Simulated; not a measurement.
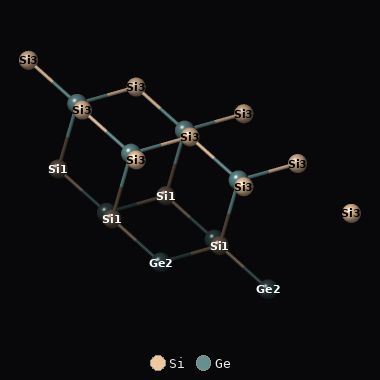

The system is a bilayer of two SiGe sheets of the honeycomb type (4 atoms in the cell); the picture shows the structure at the first grid point; the lower layer is drawn fainter. The upper layer of a bilayer is slid over the lower one; relaxed at each slide: the heights of all atoms; the origin of the map has Ge4 above Si1. Places are given modulo a cell vector. The map is drawn in real space over the plane of the slide. The grid has 6 × 6 points; 10 points were computed and 26 follow by symmetry. All energies are given in mJ/m² relative to the lowest grid point. The relaxed layer distance jumps between some neighbouring points. Method: DFT PBE+D3(BJ), scalar-relativistic, plane waves, PAW. Settings: cutoff 420 eV, k-mesh 9×9×1, gaussian smearing 0.1 eV, no spin polarisation.

Its coordinates:

```
CELL_PARAMETERS angstrom
3.92065 0.00000 0.00000
-1.96033 3.39538 0.00000
0.00000 0.00000 18.67602
ATOMIC_POSITIONS crystal
Si 0.33333 0.66667 0.27916
Ge 0.66666 0.33333 0.24095
Si 0.00001 0.00000 0.45456
Ge 0.33333 0.66667 0.41673
```

Range: slide of the upper layer along the first cell vector from 0.000 to 0.833; slide of the upper layer along the second cell vector from 0.000 to 0.833.

**Predict the map.**

The lowest grid point is at (1/6, 3/6) of the cell vectors. The highest grid point, (4/6, 2/6) of the cell vectors, lies 453 mJ/m² above the lowest. Facing atoms of the upper layer at the lowest point: Ge above no special site; at the highest: Ge above a hollow, the Si behind them above Ge. The relaxed distance between the facing planes is 1.93 Å at the lowest and 2.81 Å at the highest point.

```
second ↓, first →  0/6  1/6  2/6  3/6  4/6  5/6
              5/6   56    1    0    0    1   56
              4/6  148    0   82    0  148  246
              3/6  199    0    0  199  390  390
              2/6  148    1  148  390  453  390
              1/6   56   56  246  390  390  246
              0/6   21   56  148  199  148   56
```

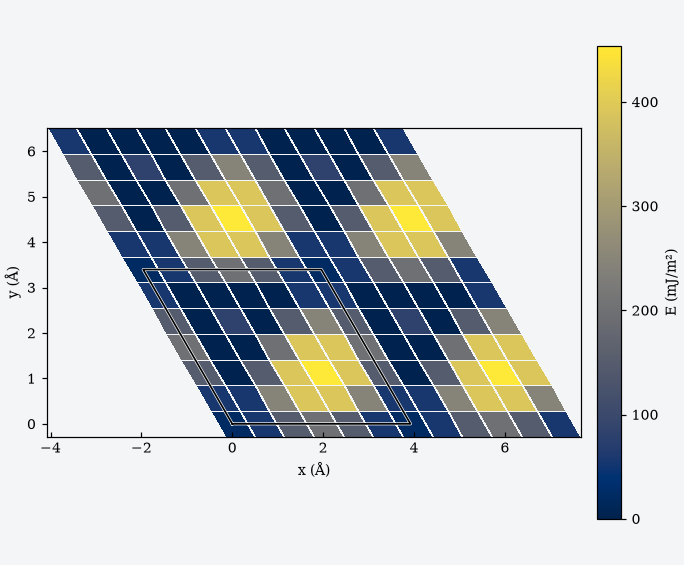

Drawn: one coloured cell a grid point, the outline of one cell of the 2 × 2 shown.

Each point was launched as `dft run input.yaml --threads 1 --pin off --max-ram 3072MiB --backend cpu --events-out ev --progress --plain --runs-dir out`. The whole map (10 points run) took 27 min on 1 thread of Arm Neoverse N1, with other jobs on the host.

PAW datasets: the set soft_1.
